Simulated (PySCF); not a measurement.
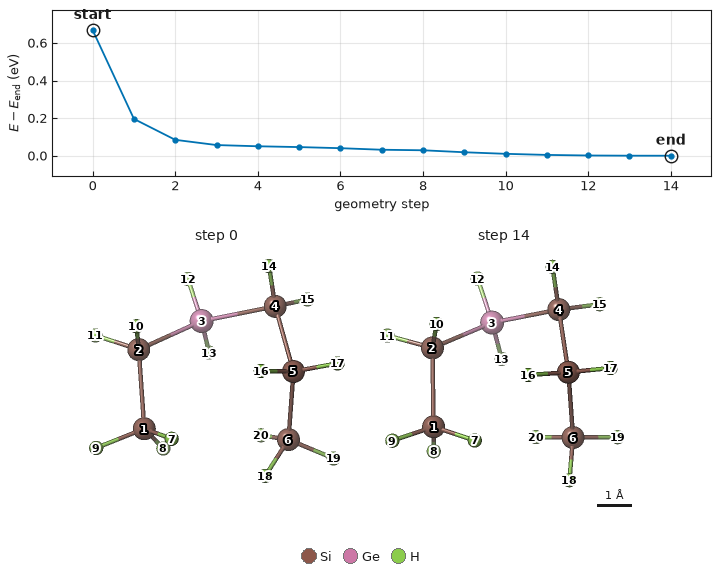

First and last geometry of a relaxation of GeSi5H14, with the history of the run. The picture is a ball-and-stick view, seen at a tilt.

The start comes from GFN2-xTB. Its atoms were then displaced at random by about 0.03 Å.

Method: PySCF 2.14.0, density-fitted response routines, PBE0-D3(BJ)/def2-SVP geometry optimisation, gas phase. 

### Read the history and describe the run.

It converged. Over 14 geometry steps the energy falls by 0.668 eV. The largest move after the best rigid fit is that of H19, 0.76 Å. Largest moves by element: H 0.76 Å, Si 0.40 Å, Ge 0.24 Å. Near-neighbour distances that change, for instance: Si4–H14 1.384 → 1.496 Å, Ge3–Si4 2.487 → 2.386 Å, Si1–H7 1.401 → 1.494 Å, Si5–Si6 2.291 → 2.346 Å. Among the angles between lasting bonds that change: Si2–Ge3–Si4 120.4° → 109.0°, Si4–Si5–Si6 117.6° → 107.7°, H12–Ge3–H13 99.2° → 108.0°. Among other motions, groups turn about Si5–Si6 by about 30°.

Time and hardware: the PBE0-D3(BJ)/def2-SVP geometry optimisation behind this (20 atoms in its input) needed 2.3 min (wall time) on 2 threads of Intel Xeon 6975P-C, with a peak memory of 1.2 GiB. The host was shared, so the time is rough.
